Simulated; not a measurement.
Molecular dynamics of BNH4BrF (part 1 of 5)

BNH4BrF, computed with RKS PBE/def2-SVP.

It belongs to a series of runs on one base structure; here: dynamics from the highest image of the converged band. Figures and captions count atoms from 1; the log counts them from 0 in places.

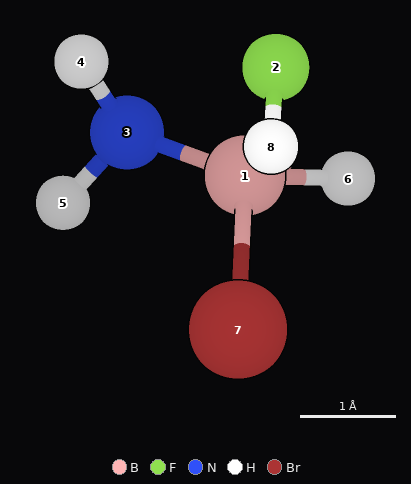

Figure 1. The starting structure (ball-and-stick view, seen at a tilt; atoms are numbered from 1 in the order of the input). Bond lengths as drawn: B–Br 2.14 Å, B–H 1.21 Å, B–N 1.44 Å, F–H 1.00 Å and H–N 1.02 Å.

Input:
```yaml
crystal:
  periodic: [false, false, false]
  atoms:
    - { symbol: B, position_ang: [0.028596, 0.429277, -0.19275] }
    - { symbol: F, position_ang: [0.098639, -0.280189, 1.477916] }
    - { symbol: "N", position_ang: [1.180853, -0.10456, -0.866905] }
    - { symbol: H, position_ang: [1.827978, -0.647833, -0.289303] }
    - { symbol: H, position_ang: [1.716314, 0.575063, -1.414553] }
    - { symbol: H, position_ang: [-1.135103, 0.250589, -0.473336] }
    - { symbol: Br, position_ang: [0.189234, 2.382769, 0.659308] }
    - { symbol: H, position_ang: [0.16309, 0.677485, 1.761922] }
basis:
  gaussian: { orbitals: def2-SVP }
hamiltonian:
  xc: pbe
md:
  timestep: 0.5
  n_steps: 200
  ensemble: nve
  temperature: 300.0
  initial_velocities: maxwell_boltzmann
  seed: 4220
```

Machine: 2 threads of Arm Neoverse V1, 24 GiB of memory available, shared host.

Command:
```bash
dft run input.yaml --threads 2 --pin off --max-ram 3072MiB --backend cpu --events-out ev --progress --plain --runs-dir out
```

What the program printed:
```
Engine: dft, aarch64-unknown-linux-gnu
Functional definition: PBE
  parameter kappa = 0.804
  parameter beta = 0.06672455060314922
  exchange = pbe_x(kappa = kappa, mu = beta*pi^2/3)
  correlation = pbe_c(beta = beta)
1051 factors; their error is unknown
mean field evaluation 1: about -74959.9438 eV, gradient 6.1e1 eV
mean field evaluation 2: about -74931.3944 eV, gradient 1.2e2 eV
mean field evaluation 4: about -74967.4596 eV, gradient 7.0e0 eV
mean field evaluation 8: about -74967.5602 eV, gradient 1.3e-1 eV
mean field evaluation 16: about -74967.4787 eV, gradient 1.3e-4 eV
mean field -74967.47871279 eV, -2755.0040279128 hartree, gradient 4.4e-5 eV, S^2 0.000000; 0 other end points of the search recorded, 0 dependent functions left out
the calculation of the forces begins
reference -74967.47874321 eV, -2755.0040290307 hartree; 30, 30 occupied and 64, 64 virtual orbitals, 1051 factors
md step     0: t =     0.00 fs  T =   300.0 K  F+E_penalty+E_count = -74967.47871279 eV  E_kin = 0.232668 eV  conserved = -74967.24604479 eV  (27 SCF iters)
these checks for a lower state are left out or cut short: starts, cluster_reference, orbital_swaps, neighbouring_geometries, increment
1051 factors; their error is unknown
mean field -74967.47235232 eV, -2755.0037941700 hartree, gradient 2.1e-5 eV, S^2 0.000000; 0 other end points of the search recorded, 0 dependent functions left out
the calculation of the forces begins
reference -74967.47238278 eV, -2755.0037952893 hartree; 30, 30 occupied and 64, 64 virtual orbitals, 1051 factors
md step     1: t =     0.50 fs  T =   292.0 K  F+E_penalty+E_count = -74967.47235232 eV  E_kin = 0.226471 eV  conserved = -74967.24588143 eV  (28 SCF iters)
[... from here on the SCF iterations and repeated set-up lines of each step are left out, up to the last step ...]
md step     2: t =     1.00 fs  T =   270.6 K  F+E_penalty+E_count = -74967.45542840 eV  E_kin = 0.209849 eV  conserved = -74967.24557951 eV  (28 SCF iters)
md step     3: t =     1.50 fs  T =   241.4 K  F+E_penalty+E_count = -74967.43250301 eV  E_kin = 0.187256 eV  conserved = -74967.24524683 eV  (29 SCF iters)
md step     4: t =     2.00 fs  T =   211.1 K  F+E_penalty+E_count = -74967.40872926 eV  E_kin = 0.163758 eV  conserved = -74967.24497125 eV  (29 SCF iters)
md step     5: t =     2.50 fs  T =   185.2 K  F+E_penalty+E_count = -74967.38844278 eV  E_kin = 0.143637 eV  conserved = -74967.24480602 eV  (29 SCF iters)
md step     6: t =     3.00 fs  T =   167.0 K  F+E_penalty+E_count = -74967.37427909 eV  E_kin = 0.129510 eV  conserved = -74967.24476954 eV  (30 SCF iters)
md step     7: t =     3.50 fs  T =   157.3 K  F+E_penalty+E_count = -74967.36685120 eV  E_kin = 0.122001 eV  conserved = -74967.24484989 eV  (29 SCF iters)
md step     8: t =     4.00 fs  T =   154.6 K  F+E_penalty+E_count = -74967.36493044 eV  E_kin = 0.119921 eV  conserved = -74967.24500962 eV  (29 SCF iters)
md step     9: t =     4.50 fs  T =   155.8 K  F+E_penalty+E_count = -74967.36605420 eV  E_kin = 0.120863 eV  conserved = -74967.24519071 eV  (28 SCF iters)
md step    10: t =     5.00 fs  T =   157.5 K  F+E_penalty+E_count = -74967.36745485 eV  E_kin = 0.122127 eV  conserved = -74967.24532764 eV  (29 SCF iters)
md step    11: t =     5.50 fs  T =   156.9 K  F+E_penalty+E_count = -74967.36708718 eV  E_kin = 0.121716 eV  conserved = -74967.24537160 eV  (28 SCF iters)
md step    12: t =     6.00 fs  T =   153.5 K  F+E_penalty+E_count = -74967.36436562 eV  E_kin = 0.119045 eV  conserved = -74967.24532018 eV  (29 SCF iters)
md step    13: t =     6.50 fs  T =   148.2 K  F+E_penalty+E_count = -74967.36017498 eV  E_kin = 0.114947 eV  conserved = -74967.24522794 eV  (29 SCF iters)
md step    14: t =     7.00 fs  T =   142.9 K  F+E_penalty+E_count = -74967.35603362 eV  E_kin = 0.110861 eV  conserved = -74967.24517264 eV  (29 SCF iters)
md step    15: t =     7.50 fs  T =   138.9 K  F+E_penalty+E_count = -74967.35293218 eV  E_kin = 0.107741 eV  conserved = -74967.24519102 eV  (28 SCF iters)
md step    16: t =     8.00 fs  T =   136.1 K  F+E_penalty+E_count = -74967.35077884 eV  E_kin = 0.105534 eV  conserved = -74967.24524450 eV  (29 SCF iters)
md step    17: t =     8.50 fs  T =   133.7 K  F+E_penalty+E_count = -74967.34892616 eV  E_kin = 0.103665 eV  conserved = -74967.24526121 eV  (29 SCF iters)
md step    18: t =     9.00 fs  T =   131.5 K  F+E_penalty+E_count = -74967.34718949 eV  E_kin = 0.101977 eV  conserved = -74967.24521275 eV  (27 SCF iters)
md step    19: t =     9.50 fs  T =   130.4 K  F+E_penalty+E_count = -74967.34626200 eV  E_kin = 0.101118 eV  conserved = -74967.24514383 eV  (28 SCF iters)
md step    20: t =    10.00 fs  T =   131.5 K  F+E_penalty+E_count = -74967.34710258 eV  E_kin = 0.101979 eV  conserved = -74967.24512360 eV  (29 SCF iters)
md step    21: t =    10.50 fs  T =   135.1 K  F+E_penalty+E_count = -74967.34995603 eV  E_kin = 0.104776 eV  conserved = -74967.24517959 eV  (29 SCF iters)
md step    22: t =    11.00 fs  T =   140.1 K  F+E_penalty+E_count = -74967.35393668 eV  E_kin = 0.108655 eV  conserved = -74967.24528203 eV  (28 SCF iters)
md step    23: t =    11.50 fs  T =   144.5 K  F+E_penalty+E_count = -74967.35743093 eV  E_kin = 0.112052 eV  conserved = -74967.24537936 eV  (29 SCF iters)
md step    24: t =    12.00 fs  T =   146.2 K  F+E_penalty+E_count = -74967.35884410 eV  E_kin = 0.113406 eV  conserved = -74967.24543829 eV  (29 SCF iters)
md step    25: t =    12.50 fs  T =   144.0 K  F+E_penalty+E_count = -74967.35711861 eV  E_kin = 0.111663 eV  conserved = -74967.24545549 eV  (29 SCF iters)
md step    26: t =    13.00 fs  T =   137.2 K  F+E_penalty+E_count = -74967.35183155 eV  E_kin = 0.106388 eV  conserved = -74967.24544380 eV  (29 SCF iters)
md step    27: t =    13.50 fs  T =   125.9 K  F+E_penalty+E_count = -74967.34305105 eV  E_kin = 0.097639 eV  conserved = -74967.24541209 eV  (30 SCF iters)
md step    28: t =    14.00 fs  T =   110.7 K  F+E_penalty+E_count = -74967.33124161 eV  E_kin = 0.085889 eV  conserved = -74967.24535243 eV  (30 SCF iters)
md step    29: t =    14.50 fs  T =    93.0 K  F+E_penalty+E_count = -74967.31739823 eV  E_kin = 0.072155 eV  conserved = -74967.24524333 eV  (30 SCF iters)
md step    30: t =    15.00 fs  T =    75.2 K  F+E_penalty+E_count = -74967.30335359 eV  E_kin = 0.058284 eV  conserved = -74967.24506977 eV  (30 SCF iters)
md step    31: t =    15.50 fs  T =    60.7 K  F+E_penalty+E_count = -74967.29194934 eV  E_kin = 0.047096 eV  conserved = -74967.24485299 eV  (30 SCF iters)
md step    32: t =    16.00 fs  T =    54.1 K  F+E_penalty+E_count = -74967.28663831 eV  E_kin = 0.041971 eV  conserved = -74967.24466748 eV  (30 SCF iters)
md step    33: t =    16.50 fs  T =    58.9 K  F+E_penalty+E_count = -74967.29030104 eV  E_kin = 0.045682 eV  conserved = -74967.24461871 eV  (31 SCF iters)
md step    34: t =    17.00 fs  T =    75.9 K  F+E_penalty+E_count = -74967.30365136 eV  E_kin = 0.058872 eV  conserved = -74967.24477907 eV  (29 SCF iters)
md step    35: t =    17.50 fs  T =   101.9 K  F+E_penalty+E_count = -74967.32418856 eV  E_kin = 0.079063 eV  conserved = -74967.24512554 eV  (29 SCF iters)
md step    36: t =    18.00 fs  T =   130.3 K  F+E_penalty+E_count = -74967.34660012 eV  E_kin = 0.101067 eV  conserved = -74967.24553326 eV  (28 SCF iters)
md step    37: t =    18.50 fs  T =   153.3 K  F+E_penalty+E_count = -74967.36468971 eV  E_kin = 0.118856 eV  conserved = -74967.24583410 eV  (29 SCF iters)
md step    38: t =    19.00 fs  T =   165.1 K  F+E_penalty+E_count = -74967.37394959 eV  E_kin = 0.128051 eV  conserved = -74967.24589862 eV  (28 SCF iters)
md step    39: t =    19.50 fs  T =   164.8 K  F+E_penalty+E_count = -74967.37353353 eV  E_kin = 0.127837 eV  conserved = -74967.24569644 eV  (27 SCF iters)
md step    40: t =    20.00 fs  T =   156.5 K  F+E_penalty+E_count = -74967.36668376 eV  E_kin = 0.121365 eV  conserved = -74967.24531868 eV  (27 SCF iters)
md step    41: t =    20.50 fs  T =   147.4 K  F+E_penalty+E_count = -74967.35929088 eV  E_kin = 0.114344 eV  conserved = -74967.24494724 eV  (28 SCF iters)
md step    42: t =    21.00 fs  T =   144.9 K  F+E_penalty+E_count = -74967.35710576 eV  E_kin = 0.112342 eV  conserved = -74967.24476425 eV  (28 SCF iters)
md step    43: t =    21.50 fs  T =   152.3 K  F+E_penalty+E_count = -74967.36298258 eV  E_kin = 0.118136 eV  conserved = -74967.24484630 eV  (28 SCF iters)
md step    44: t =    22.00 fs  T =   168.4 K  F+E_penalty+E_count = -74967.37570377 eV  E_kin = 0.130576 eV  conserved = -74967.24512791 eV  (28 SCF iters)
md step    45: t =    22.50 fs  T =   187.5 K  F+E_penalty+E_count = -74967.39091965 eV  E_kin = 0.145455 eV  conserved = -74967.24546476 eV  (27 SCF iters)
md step    46: t =    23.00 fs  T =   203.2 K  F+E_penalty+E_count = -74967.40331232 eV  E_kin = 0.157584 eV  conserved = -74967.24572863 eV  (28 SCF iters)
md step    47: t =    23.50 fs  T =   209.9 K  F+E_penalty+E_count = -74967.40861487 eV  E_kin = 0.162764 eV  conserved = -74967.24585047 eV  (28 SCF iters)
md step    48: t =    24.00 fs  T =   205.0 K  F+E_penalty+E_count = -74967.40478583 eV  E_kin = 0.158977 eV  conserved = -74967.24580854 eV  (28 SCF iters)
md step    49: t =    24.50 fs  T =   189.3 K  F+E_penalty+E_count = -74967.39242956 eV  E_kin = 0.146822 eV  conserved = -74967.24560786 eV  (29 SCF iters)
md step    50: t =    25.00 fs  T =   166.9 K  F+E_penalty+E_count = -74967.37471281 eV  E_kin = 0.129427 eV  conserved = -74967.24528574 eV  (29 SCF iters)
md step    51: t =    25.50 fs  T =   144.1 K  F+E_penalty+E_count = -74967.35671030 eV  E_kin = 0.111780 eV  conserved = -74967.24493009 eV  (29 SCF iters)
md step    52: t =    26.00 fs  T =   128.0 K  F+E_penalty+E_count = -74967.34397010 eV  E_kin = 0.099301 eV  conserved = -74967.24466916 eV  (29 SCF iters)
md step    53: t =    26.50 fs  T =   123.7 K  F+E_penalty+E_count = -74967.34051846 eV  E_kin = 0.095907 eV  conserved = -74967.24461150 eV  (30 SCF iters)
md step    54: t =    27.00 fs  T =   132.1 K  F+E_penalty+E_count = -74967.34721818 eV  E_kin = 0.102444 eV  conserved = -74967.24477461 eV  (29 SCF iters)
md step    55: t =    27.50 fs  T =   150.1 K  F+E_penalty+E_count = -74967.36151426 eV  E_kin = 0.116443 eV  conserved = -74967.24507129 eV  (29 SCF iters)
md step    56: t =    28.00 fs  T =   172.0 K  F+E_penalty+E_count = -74967.37875542 eV  E_kin = 0.133385 eV  conserved = -74967.24537082 eV  (29 SCF iters)
md step    57: t =    28.50 fs  T =   191.6 K  F+E_penalty+E_count = -74967.39420621 eV  E_kin = 0.148632 eV  conserved = -74967.24557458 eV  (29 SCF iters)
md step    58: t =    29.00 fs  T =   205.0 K  F+E_penalty+E_count = -74967.40462618 eV  E_kin = 0.158983 eV  conserved = -74967.24564333 eV  (29 SCF iters)
md step    59: t =    29.50 fs  T =   210.7 K  F+E_penalty+E_count = -74967.40896221 eV  E_kin = 0.163387 eV  conserved = -74967.24557535 eV  (28 SCF iters)
md step    60: t =    30.00 fs  T =   210.2 K  F+E_penalty+E_count = -74967.40840620 eV  E_kin = 0.163022 eV  conserved = -74967.24538433 eV  (28 SCF iters)
md step    61: t =    30.50 fs  T =   207.6 K  F+E_penalty+E_count = -74967.40610670 eV  E_kin = 0.160992 eV  conserved = -74967.24511480 eV  (29 SCF iters)
md step    62: t =    31.00 fs  T =   208.2 K  F+E_penalty+E_count = -74967.40635936 eV  E_kin = 0.161490 eV  conserved = -74967.24486902 eV  (29 SCF iters)
md step    63: t =    31.50 fs  T =   216.9 K  F+E_penalty+E_count = -74967.41296831 eV  E_kin = 0.168183 eV  conserved = -74967.24478561 eV  (28 SCF iters)
md step    64: t =    32.00 fs  T =   235.0 K  F+E_penalty+E_count = -74967.42717100 eV  E_kin = 0.182222 eV  conserved = -74967.24494858 eV  (28 SCF iters)
md step    65: t =    32.50 fs  T =   259.3 K  F+E_penalty+E_count = -74967.44644086 eV  E_kin = 0.201136 eV  conserved = -74967.24530508 eV  (29 SCF iters)
md step    66: t =    33.00 fs  T =   283.2 K  F+E_penalty+E_count = -74967.46531067 eV  E_kin = 0.219626 eV  conserved = -74967.24568469 eV  (28 SCF iters)
md step    67: t =    33.50 fs  T =   299.2 K  F+E_penalty+E_count = -74967.47792290 eV  E_kin = 0.232015 eV  conserved = -74967.24590754 eV  (28 SCF iters)
md step    68: t =    34.00 fs  T =   302.8 K  F+E_penalty+E_count = -74967.48075690 eV  E_kin = 0.234875 eV  conserved = -74967.24588198 eV  (29 SCF iters)
md step    69: t =    34.50 fs  T =   294.5 K  F+E_penalty+E_count = -74967.47406469 eV  E_kin = 0.228430 eV  conserved = -74967.24563506 eV  (28 SCF iters)
md step    70: t =    35.00 fs  T =   278.8 K  F+E_penalty+E_count = -74967.46150595 eV  E_kin = 0.216222 eV  conserved = -74967.24528442 eV  (28 SCF iters)
md step    71: t =    35.50 fs  T =   262.3 K  F+E_penalty+E_count = -74967.44838051 eV  E_kin = 0.203404 eV  conserved = -74967.24497631 eV  (30 SCF iters)
md step    72: t =    36.00 fs  T =   250.9 K  F+E_penalty+E_count = -74967.43940494 eV  E_kin = 0.194592 eV  conserved = -74967.24481327 eV  (29 SCF iters)
md step    73: t =    36.50 fs  T =   248.0 K  F+E_penalty+E_count = -74967.43713748 eV  E_kin = 0.192331 eV  conserved = -74967.24480666 eV  (29 SCF iters)
md step    74: t =    37.00 fs  T =   253.8 K  F+E_penalty+E_count = -74967.44175118 eV  E_kin = 0.196859 eV  conserved = -74967.24489173 eV  (30 SCF iters)
md step    75: t =    37.50 fs  T =   266.9 K  F+E_penalty+E_count = -74967.45195361 eV  E_kin = 0.206963 eV  conserved = -74967.24499095 eV  (30 SCF iters)
md step    76: t =    38.00 fs  T =   285.0 K  F+E_penalty+E_count = -74967.46614175 eV  E_kin = 0.221071 eV  conserved = -74967.24507027 eV  (29 SCF iters)
md step    77: t =    38.50 fs  T =   306.6 K  F+E_penalty+E_count = -74967.48296420 eV  E_kin = 0.237819 eV  conserved = -74967.24514523 eV  (29 SCF iters)
md step    78: t =    39.00 fs  T =   330.0 K  F+E_penalty+E_count = -74967.50116822 eV  E_kin = 0.255923 eV  conserved = -74967.24524523 eV  (28 SCF iters)
md step    79: t =    39.50 fs  T =   353.1 K  F+E_penalty+E_count = -74967.51923174 eV  E_kin = 0.273860 eV  conserved = -74967.24537209 eV  (28 SCF iters)
md step    80: t =    40.00 fs  T =   373.8 K  F+E_penalty+E_count = -74967.53537441 eV  E_kin = 0.289890 eV  conserved = -74967.24548466 eV  (27 SCF iters)
md step    81: t =    40.50 fs  T =   390.2 K  F+E_penalty+E_count = -74967.54817561 eV  E_kin = 0.302658 eV  conserved = -74967.24551723 eV  (27 SCF iters)
md step    82: t =    41.00 fs  T =   402.4 K  F+E_penalty+E_count = -74967.55751861 eV  E_kin = 0.312094 eV  conserved = -74967.24542436 eV  (30 SCF iters)
md step    83: t =    41.50 fs  T =   412.5 K  F+E_penalty+E_count = -74967.56518551 eV  E_kin = 0.319953 eV  conserved = -74967.24523218 eV  (29 SCF iters)
md step    84: t =    42.00 fs  T =   424.6 K  F+E_penalty+E_count = -74967.57438163 eV  E_kin = 0.329332 eV  conserved = -74967.24504965 eV  (29 SCF iters)
md step    85: t =    42.50 fs  T =   442.3 K  F+E_penalty+E_count = -74967.58807324 eV  E_kin = 0.343069 eV  conserved = -74967.24500451 eV  (30 SCF iters)
md step    86: t =    43.00 fs  T =   466.7 K  F+E_penalty+E_count = -74967.60710669 eV  E_kin = 0.361970 eV  conserved = -74967.24513704 eV  (29 SCF iters)
md step    87: t =    43.50 fs  T =   495.5 K  F+E_penalty+E_count = -74967.62961562 eV  E_kin = 0.384255 eV  conserved = -74967.24536082 eV  (30 SCF iters)
md step    88: t =    44.00 fs  T =   524.4 K  F+E_penalty+E_count = -74967.65224518 eV  E_kin = 0.406700 eV  conserved = -74967.24554522 eV  (29 SCF iters)
md step    89: t =    44.50 fs  T =   549.8 K  F+E_penalty+E_count = -74967.67204250 eV  E_kin = 0.426414 eV  conserved = -74967.24562810 eV  (30 SCF iters)
md step    90: t =    45.00 fs  T =   569.7 K  F+E_penalty+E_count = -74967.68743567 eV  E_kin = 0.441799 eV  conserved = -74967.24563656 eV  (30 SCF iters)
md step    91: t =    45.50 fs  T =   583.3 K  F+E_penalty+E_count = -74967.69796838 eV  E_kin = 0.452353 eV  conserved = -74967.24561497 eV  (30 SCF iters)
md step    92: t =    46.00 fs  T =   590.8 K  F+E_penalty+E_count = -74967.70374842 eV  E_kin = 0.458187 eV  conserved = -74967.24556119 eV  (29 SCF iters)
md step    93: t =    46.50 fs  T =   593.2 K  F+E_penalty+E_count = -74967.70550269 eV  E_kin = 0.460065 eV  conserved = -74967.24543733 eV  (30 SCF iters)
md step    94: t =    47.00 fs  T =   593.0 K  F+E_penalty+E_count = -74967.70510723 eV  E_kin = 0.459879 eV  conserved = -74967.24522832 eV  (29 SCF iters)
md step    95: t =    47.50 fs  T =   594.1 K  F+E_penalty+E_count = -74967.70577155 eV  E_kin = 0.460790 eV  conserved = -74967.24498167 eV  (29 SCF iters)
md step    96: t =    48.00 fs  T =   601.5 K  F+E_penalty+E_count = -74967.71131161 eV  E_kin = 0.466519 eV  conserved = -74967.24479265 eV  (30 SCF iters)
md step    97: t =    48.50 fs  T =   618.9 K  F+E_penalty+E_count = -74967.72471610 eV  E_kin = 0.479962 eV  conserved = -74967.24475390 eV  (29 SCF iters)
md step    98: t =    49.00 fs  T =   647.1 K  F+E_penalty+E_count = -74967.74675072 eV  E_kin = 0.501844 eV  conserved = -74967.24490643 eV  (29 SCF iters)
md step    99: t =    49.50 fs  T =   683.5 K  F+E_penalty+E_count = -74967.77534130 eV  E_kin = 0.530124 eV  conserved = -74967.24521732 eV  (28 SCF iters)
md step   100: t =    50.00 fs  T =   722.7 K  F+E_penalty+E_count = -74967.80609607 eV  E_kin = 0.560513 eV  conserved = -74967.24558266 eV  (29 SCF iters)
md step   101: t =    50.50 fs  T =   758.2 K  F+E_penalty+E_count = -74967.83391677 eV  E_kin = 0.588065 eV  conserved = -74967.24585206 eV  (29 SCF iters)
md step   102: t =    51.00 fs  T =   785.8 K  F+E_penalty+E_count = -74967.85529208 eV  E_kin = 0.609412 eV  conserved = -74967.24587970 eV  (29 SCF iters)
md step   103: t =    51.50 fs  T =   805.6 K  F+E_penalty+E_count = -74967.87041871 eV  E_kin = 0.624804 eV  conserved = -74967.24561502 eV  (29 SCF iters)
md step   104: t =    52.00 fs  T =   823.4 K  F+E_penalty+E_count = -74967.88378408 eV  E_kin = 0.638597 eV  conserved = -74967.24518695 eV  (29 SCF iters)
md step   105: t =    52.50 fs  T =   847.4 K  F+E_penalty+E_count = -74967.90207583 eV  E_kin = 0.657206 eV  conserved = -74967.24486948 eV  (29 SCF iters)
md step   106: t =    53.00 fs  T =   883.5 K  F+E_penalty+E_count = -74967.93006692 eV  E_kin = 0.685179 eV  conserved = -74967.24488787 eV  (29 SCF iters)
md step   107: t =    53.50 fs  T =   931.0 K  F+E_penalty+E_count = -74967.96731463 eV  E_kin = 0.722081 eV  conserved = -74967.24523348 eV  (29 SCF iters)
md step   108: t =    54.00 fs  T =   983.3 K  F+E_penalty+E_count = -74968.00827251 eV  E_kin = 0.762574 eV  conserved = -74967.24569805 eV  (29 SCF iters)
md step   109: t =    54.50 fs  T =  1030.6 K  F+E_penalty+E_count = -74968.04538665 eV  E_kin = 0.799328 eV  conserved = -74967.24605907 eV  (29 SCF iters)
md step   110: t =    55.00 fs  T =  1065.5 K  F+E_penalty+E_count = -74968.07254014 eV  E_kin = 0.826335 eV  conserved = -74967.24620484 eV  (29 SCF iters)
md step   111: t =    55.50 fs  T =  1084.1 K  F+E_penalty+E_count = -74968.08694189 eV  E_kin = 0.840813 eV  conserved = -74967.24612848 eV  (30 SCF iters)
md step   112: t =    56.00 fs  T =  1087.6 K  F+E_penalty+E_count = -74968.08936896 eV  E_kin = 0.843487 eV  conserved = -74967.24588210 eV  (29 SCF iters)
```

The PBE/def2-SVP dynamics run behind this (8 atoms in its input) took 5 min of wall time on 2 threads of Arm Neoverse V1. The machine was shared with other jobs. The program was a development build.
